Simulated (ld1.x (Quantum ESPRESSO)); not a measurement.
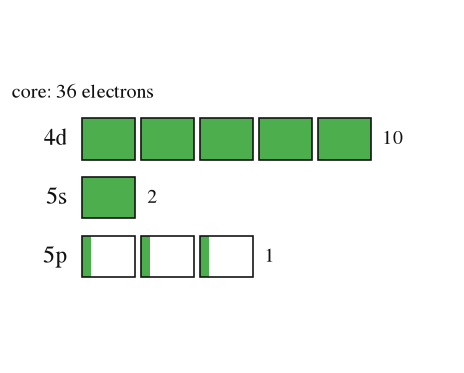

The valence shells of the reference configuration: a box for each of the 2l + 1 orbitals, shaded by the share of the shell that is filled, with the electron count at the right.

**Sn: pseudopotential generation (part 1 of 2)**

Tin (Sn, Z = 50), core [Kr], reference valence 4d10 5s2 5p1 (an ion of charge +1), valence charge 14. Computed at this level: PAW potential, PBE, scalar-relativistic, made with ld1.x (Quantum ESPRESSO) 7.5.

Input:
```
 &input
   title='Sn', zed=50., rel=1, dft='PBE', iswitch=3,
   config='[Kr] 4d10 5s2 5p1',
   nld=3, rlderiv=2.75, eminld=-4.0, emaxld=5.0, deld=0.02
 /
 &inputp
   pseudotype=3, lpaw=.true., tm=.true., lloc=-1, rcloc=1.00,
   nlcc=.true., new_core_ps=.true., rcore=0.60,
   which_augfun='PSQ', rmatch_augfun_nc=.true.,
   file_pseudopw='Sn.UPF', file_wfcaegen='ae.wfc', file_wfcncgen='nc.wfc', file_beta='beta', file_chi='chi', file_wfcusgen='us.wfc'
 /
6
5S  1  0   2.00   0.00  1.85  2.00  0.0
5S  1  0   0.00   3.65  1.85  2.00  0.0
5P  2  1   1.00   0.00  1.95  2.55  0.0
5P  2  1   0.00   0.75  1.95  2.55  0.0
4D  3  2  10.00   0.00  0.85  1.10  0.0
4D  3  2   0.00  -2.00  0.85  1.10  0.0
 &test
   configts(1)='4d10 5s2 5p1'
 /
```

Input of the test run:
```
 &input
   title='Sn', zed=50., rel=1, dft='PBE', iswitch=2,
   config='[Kr] 4d10 5s2 5p1'
 /
 &test
   file_pseudo='Sn.UPF', nconf=8,
   configts(1)='4d10 5s2 5p1',
   configts(2)='4d10 5s2 5p2',
   configts(3)='4d10 5s2 5p0',
   configts(4)='4d10 5s1 5p0',
   configts(5)='4d9 5s2 5p2',
   configts(6)='4d10 5s0 5p0',
   configts(7)='4d10 5s1 5p3',
   configts(8)='4d10 5s2 5p1.5'
 /
```

Hardware: 1 CPU thread, shared host.

Run as:
```bash
ld1.x < Sn.in > Sn.out
```

Output:
```
     Program LD1 v.7.5
     --------------------------- All-electron run ----------------------------

     Sn
     scalar relativistic calculation

     atomic number is 50.00
     dft =PBE   lsd =0 sic =0 latt =0  beta=0.20 tr2=1.0E-14
     Exchange-correlation= PBE
                           (   1   4   3   4   0   0   0)
     mesh =1243 r(mesh) = 100.78374 a.u. xmin = -7.00 dx = 0.01250
     1 Ry =  13.60569312 eV, c = 137.03599908

     n l     nl                  e(Ry)          e(Ha)          e(eV)
     1 0     1S 1( 2.00)     -2133.1014     -1066.5507    -29022.3231
     2 0     2S 1( 2.00)      -322.5212      -161.2606     -4388.1240
     2 1     2P 1( 6.00)      -289.5826      -144.7913     -3939.9721
     3 0     3S 1( 2.00)       -62.7130       -31.3565      -853.2541
     3 1     3P 1( 6.00)       -51.9500       -25.9750      -706.8154
     4 0     4S 1( 2.00)       -10.4309        -5.2154      -141.9194
     4 1     4P 1( 6.00)        -7.1801        -3.5900       -97.6898
     3 2     3D 1(10.00)       -35.3843       -17.6922      -481.4282
     4 2     4D 1(10.00)        -2.4847        -1.2423       -33.8059
     5 0     5S 1( 2.00)        -1.3091        -0.6545       -17.8111
     5 1     5P 1( 1.00)        -0.7537        -0.3769       -10.2551

     final scf error:  3.1E-15 reached in  28 iterations

     Etot =  -12353.905608 Ry,   -6176.952804 Ha, -168083.448573 eV

     Ekin =   12898.688495 Ry,    6449.344248 Ha,  175495.597354 eV
     Encl =  -29845.860600 Ry,  -14922.930300 Ha, -406073.620316 eV
     Eh   =    4922.393313 Ry,    2461.196656 Ha,   66972.572842 eV
     Exc  =    -329.126816 Ry,    -164.563408 Ha,   -4477.998453 eV

     normalization and overlap integrals

     s(1S/1S) =  1.000000  <r> =   0.0291  <r2> =    0.0011  r(max) =   0.0188
     s(2S/2S) =  1.000000  <r> =   0.1255  <r2> =    0.0186  r(max) =   0.1054
     s(2P/2P) =  1.000000  <r> =   0.1096  <r2> =    0.0147  r(max) =   0.0853
     s(3S/3S) =  1.000000  <r> =   0.3393  <r2> =    0.1317  r(max) =   0.3090
     s(3P/3P) =  1.000000  <r> =   0.3377  <r2> =    0.1323  r(max) =   0.3013
     s(4S/4S) =  1.000000  <r> =   0.8186  <r2> =    0.7582  r(max) =   0.7412
     s(4P/4P) =  1.000000  <r> =   0.8858  <r2> =    0.8967  r(max) =   0.7890
     s(3D/3D) =  1.000000  <r> =   0.3146  <r2> =    0.1175  r(max) =   0.2498
     s(4D/4D) =  1.000000  <r> =   1.0964  <r2> =    1.4284  r(max) =   0.8829
     s(5S/5S) =  1.000000  <r> =   2.3063  <r2> =    6.0310  r(max) =   1.9897
     s(5P/5P) =  1.000000  <r> =   2.9046  <r2> =    9.6605  r(max) =   2.4302

     ------------------------ End of All-electron run ------------------------

     --------------------- Generating PAW atomic setup --------------------

      Generating local potential from pseudized AE potential:
      Matching radius rcloc =   1.0000

      Local pseudo, rcloc= 0.988 Estimated cut-off energy=    25.34 Ry

      Computing core charge for nlcc:

       r > 0.61 : true rho core
      Core charge pseudized with two Bessel functions
      Integrated core pseudo-charge :  16.44
      Wfc-us  5S rcutus= 1.990  Estimated cut-off energy=    11.23 Ry
      Wfc-us  5S rcutus= 1.990  Estimated cut-off energy=    20.89 Ry
      Wfc-us  5P rcutus= 2.555  Estimated cut-off energy=    11.59 Ry
      Wfc-us  5P rcutus= 2.555  Estimated cut-off energy=    15.50 Ry
      Wfc-us  4D rcutus= 1.092  Estimated cut-off energy=    95.61 Ry
      Wfc-us  4D rcutus= 1.092  Estimated cut-off energy=    96.84 Ry

     Required augmentation: PSQ   radius:    2.550000

     Q pseudized with Bessel functions
     Expected ecutrho=     537.0053 due to l1=  2   l2=  2

     Estimated PAW energy = -441.276937 Ryd

     The PAW screened D coefficients
     2.12315     2.35355     0.00000     0.00000     0.00000     0.00000
     2.35355     2.78990     0.00000     0.00000     0.00000     0.00000
     0.00000     0.00000     0.96632     1.05011     0.00000     0.00000
     0.00000     0.00000     1.05011     1.16458     0.00000     0.00000
     0.00000     0.00000     0.00000     0.00000     1.16760     0.78660
     0.00000     0.00000     0.00000     0.00000     0.78660     0.53037

     The PAW descreened D coefficients (US)
     2.12104     0.76851     0.00000     0.00000     0.00000     0.00000
     0.76851     0.30745     0.00000     0.00000     0.00000     0.00000
     0.00000     0.00000     0.95881     0.84457     0.00000     0.00000
     0.00000     0.00000     0.84457     0.68539     0.00000     0.00000
     0.00000     0.00000     0.00000     0.00000     1.35540     0.92766
     0.00000     0.00000     0.00000     0.00000     0.92766     0.63535

     ------------------- End of pseudopotential generation -------------------

     --------------------------- All-electron run ----------------------------

     Sn
     scalar relativistic calculation

     atomic number is 50.00
     dft = SLA  PW   PBX  PBC   lsd =0 sic =0 latt =0  beta=0.20 tr2=1.0E-14
     Exchange-correlation=  SLA  PW   PBX  PBC
                           (   1   4   3   4   0   0   0)
     mesh =1243 r(mesh) = 100.78374 a.u. xmin = -7.00 dx = 0.01250
     1 Ry =  13.60569312 eV, c = 137.03599908

     n l     nl                  e(Ry)          e(Ha)          e(eV)
     1 0     1S 1( 2.00)     -2133.1014     -1066.5507    -29022.3231
     2 0     2S 1( 2.00)      -322.5212      -161.2606     -4388.1240
     2 1     2P 1( 6.00)      -289.5826      -144.7913     -3939.9721
     3 0     3S 1( 2.00)       -62.7130       -31.3565      -853.2541
     3 1     3P 1( 6.00)       -51.9500       -25.9750      -706.8154
     4 0     4S 1( 2.00)       -10.4309        -5.2154      -141.9194
     4 1     4P 1( 6.00)        -7.1801        -3.5900       -97.6898
     3 2     3D 1(10.00)       -35.3843       -17.6922      -481.4282
     4 2     4D 1(10.00)        -2.4847        -1.2423       -33.8059
     5 0     5S 1( 2.00)        -1.3091        -0.6545       -17.8111
     5 1     5P 1( 1.00)        -0.7537        -0.3769       -10.2551

     final scf error:  3.1E-15 reached in  28 iterations

     Etot =  -12353.905608 Ry,   -6176.952804 Ha, -168083.448573 eV

     Ekin =   12898.688495 Ry,    6449.344248 Ha,  175495.597354 eV
     Encl =  -29845.860600 Ry,  -14922.930300 Ha, -406073.620316 eV
     Eh   =    4922.393313 Ry,    2461.196656 Ha,   66972.572842 eV
     Exc  =    -329.126816 Ry,    -164.563408 Ha,   -4477.998453 eV

     normalization and overlap integrals

     s(1S/1S) =  1.000000  <r> =   0.0291  <r2> =    0.0011  r(max) =   0.0188
     s(2S/2S) =  1.000000  <r> =   0.1255  <r2> =    0.0186  r(max) =   0.1054
     s(2P/2P) =  1.000000  <r> =   0.1096  <r2> =    0.0147  r(max) =   0.0853
     s(3S/3S) =  1.000000  <r> =   0.3393  <r2> =    0.1317  r(max) =   0.3090
     s(3P/3P) =  1.000000  <r> =   0.3377  <r2> =    0.1323  r(max) =   0.3013
     s(4S/4S) =  1.000000  <r> =   0.8186  <r2> =    0.7582  r(max) =   0.7412
     s(4P/4P) =  1.000000  <r> =   0.8858  <r2> =    0.8967  r(max) =   0.7890
     s(3D/3D) =  1.000000  <r> =   0.3146  <r2> =    0.1175  r(max) =   0.2498
     s(4D/4D) =  1.000000  <r> =   1.0964  <r2> =    1.4284  r(max) =   0.8829
     s(5S/5S) =  1.000000  <r> =   2.3063  <r2> =    6.0310  r(max) =   1.9897
     s(5P/5P) =  1.000000  <r> =   2.9046  <r2> =    9.6605  r(max) =   2.4302

     ------------------------ End of All-electron run ------------------------

     Computing logarithmic derivative in   2.73668
     Computing logarithmic derivative in   2.73668
     Computing the partial wave expansion
     R is outside the sphere for l=    0 j= 0.00
     R is outside the sphere for l=    0 j= 0.00
     R is outside the sphere for l=    1 j= 0.00
     R is outside the sphere for l=    1 j= 0.00
     R is outside the sphere for l=    2 j= 0.00
     R is outside the sphere for l=    2 j= 0.00

     ---------------------- Testing the pseudopotential ----------------------

     Sn
     scalar relativistic calculation

     atomic number is 50.00   valence charge is 14.00
     dft = SLA  PW   PBX  PBC   lsd =0 sic =0 latt =0  beta=0.20 tr2=1.0E-14
     mesh =1243 r(mesh) = 100.78374 xmin = -7.00 dx = 0.01250

     n l     nl             e AE (Ry)        e PS (Ry)    De AE-PS (Ry)
     3 2     4D   1(10.00)       -2.48469       -2.48473        0.00004
     1 0     5S   1( 2.00)       -1.30909       -1.30910        0.00001
     2 1     5P   1( 1.00)       -0.75374       -0.75374        0.00000

     eps = 7.6E-15  iter =  4

     Etot =  -12353.905608 Ry,   -6176.952804 Ha, -168083.448573 eV
     Etotps =  -441.277198 Ry,    -220.638599 Ha,   -6003.882138 eV

     Ekin =     255.608189 Ry,     127.804095 Ha,    3477.726584 eV
     Encl =    -480.783621 Ry,    -240.391811 Ha,   -6541.394411 eV
     Ehrt =     113.024976 Ry,      56.512488 Ha,    1537.783144 eV
     Ecxc =    -329.126742 Ry,    -164.563371 Ha,   -4477.997454 eV
     (Ecc =     -46.651006 Ry,     -23.325503 Ha,    -634.719273 eV)

     ---------------------- End of pseudopotential test ----------------------
```

Output of the test run (extracts):
```
     ---------------------- Testing the pseudopotential ----------------------

     Sn
     scalar relativistic calculation

     atomic number is 50.00   valence charge is 14.00
     dft =SLA  PW   PBX  PBC   lsd =0 sic =0 latt =0  beta=0.20 tr2=1.0E-14
     mesh =1243 r(mesh) = 100.78374 xmin = -7.00 dx = 0.01250

     n l     nl             e AE (Ry)        e PS (Ry)    De AE-PS (Ry)
     3 2     4D   1(10.00)       -2.48469       -2.48473        0.00004
     1 0     5S   1( 2.00)       -1.30909       -1.30910        0.00001
     2 1     5P   1( 1.00)       -0.75374       -0.75374        0.00000

     eps = 7.6E-15  iter =  4

     Etot =  -12353.905608 Ry,   -6176.952804 Ha, -168083.448573 eV
     Etotps =  -441.277198 Ry,    -220.638599 Ha,   -6003.882138 eV

     Ekin =     255.608189 Ry,     127.804095 Ha,    3477.726584 eV
     Encl =    -480.783621 Ry,    -240.391811 Ha,   -6541.394411 eV
     Ehrt =     113.024976 Ry,      56.512488 Ha,    1537.783144 eV
     Ecxc =    -329.126742 Ry,    -164.563371 Ha,   -4477.997454 eV
     (Ecc =     -46.651006 Ry,     -23.325503 Ha,    -634.719273 eV)

     ---------------------- End of pseudopotential test ----------------------

     ---------------------- Testing the pseudopotential ----------------------

     Sn
     scalar relativistic calculation

     atomic number is 50.00   valence charge is 14.00
     dft =SLA  PW   PBX  PBC   lsd =0 sic =0 latt =0  beta=0.20 tr2=1.0E-14
     mesh =1243 r(mesh) = 100.78374 xmin = -7.00 dx = 0.01250

     n l     nl             e AE (Ry)        e PS (Ry)    De AE-PS (Ry)
     3 2     4D   1(10.00)       -1.89914       -1.89920        0.00005
     1 0     5S   1( 2.00)       -0.77532       -0.77533        0.00001
     2 1     5P   1( 2.00)       -0.27151       -0.27152        0.00001

     eps = 9.6E-16  iter = 12

     Etot =  -12354.410875 Ry,   -6177.205437 Ha, -168090.323077 eV
     Etotps =  -441.782585 Ry,    -220.891292 Ha,   -6010.758273 eV
     dEtot_ae =      -0.505267 Ry
     dEtot_ps =      -0.505387 Ry,   Delta E=       0.000120 Ry

     Ekin =     256.094189 Ry,     128.047095 Ha,    3484.338951 eV
     Encl =    -489.135925 Ry,    -244.567963 Ha,   -6655.033293 eV
     Ehrt =     120.790981 Ry,      60.395490 Ha,    1643.445019 eV
     Ecxc =    -329.531830 Ry,    -164.765915 Ha,   -4483.508950 eV
     (Ecc =     -46.651006 Ry,     -23.325503 Ha,    -634.719273 eV)

     ---------------------- End of pseudopotential test ----------------------

     ---------------------- Testing the pseudopotential ----------------------

     Sn
     scalar relativistic calculation

     atomic number is 50.00   valence charge is 14.00
     dft =SLA  PW   PBX  PBC   lsd =0 sic =0 latt =0  beta=0.20 tr2=1.0E-14
     mesh =1243 r(mesh) = 100.78374 xmin = -7.00 dx = 0.01250

     n l     nl             e AE (Ry)        e PS (Ry)    De AE-PS (Ry)
     3 2     4D   1(10.00)       -3.17575       -3.17621        0.00045
     1 0     5S   1( 2.00)       -1.91763       -1.91772        0.00009
     2 1     5P   1( 0.00)       -1.30765       -1.30770        0.00004

     eps = 9.4E-15  iter = 10

     Etot =  -12352.880119 Ry,   -6176.440059 Ha, -168069.496083 eV
     Etotps =  -440.251431 Ry,    -220.125716 Ha,   -5989.925870 eV
     dEtot_ae =       1.025489 Ry
     dEtot_ps =       1.025767 Ry,   Delta E=      -0.000278 Ry

     Ekin =     254.516214 Ry,     127.258107 Ha,    3462.869497 eV
     Encl =    -470.591601 Ry,    -235.295801 Ha,   -6402.724914 eV
     Ehrt =     104.475932 Ry,      52.237966 Ha,    1421.467476 eV
     Ecxc =    -328.651976 Ry,    -164.325988 Ha,   -4471.537928 eV
     (Ecc =     -46.651006 Ry,     -23.325503 Ha,    -634.719273 eV)

     ---------------------- End of pseudopotential test ----------------------

     ---------------------- Testing the pseudopotential ----------------------

     Sn
     scalar relativistic calculation

     atomic number is 50.00   valence charge is 14.00
     dft =SLA  PW   PBX  PBC   lsd =0 sic =0 latt =0  beta=0.20 tr2=1.0E-14
     mesh =1243 r(mesh) = 100.78374 xmin = -7.00 dx = 0.01250

     n l     nl             e AE (Ry)        e PS (Ry)    De AE-PS (Ry)
     3 2     4D   1(10.00)       -4.04706       -4.04980        0.00273
     1 0     5S   1( 1.00)       -2.64311       -2.64380        0.00069
     2 1     5P   1( 0.00)       -1.96962       -1.97008        0.00046

     eps = 2.5E-15  iter = 11

     Etot =  -12350.603760 Ry,   -6175.301880 Ha, -168038.524645 eV
     Etotps =  -437.974325 Ry,    -218.987162 Ha,   -5958.944260 eV
     dEtot_ae =       3.301848 Ry
     dEtot_ps =       3.302873 Ry,   Delta E=      -0.001025 Ry

     Ekin =     251.975483 Ry,     125.987741 Ha,    3428.301090 eV
     Encl =    -456.417009 Ry,    -228.208505 Ha,   -6209.869762 eV
     Ehrt =      94.466840 Ry,      47.233420 Ha,    1285.286829 eV
     Ecxc =    -327.999638 Ry,    -163.999819 Ha,   -4462.662417 eV
     (Ecc =     -46.651006 Ry,     -23.325503 Ha,    -634.719273 eV)

     ---------------------- End of pseudopotential test ----------------------
```

(Continued in part 2.) Outcome of the run: generated, with a ghost state.

The run behind this needed 2.1 s of wall time on one thread (processor not recorded).
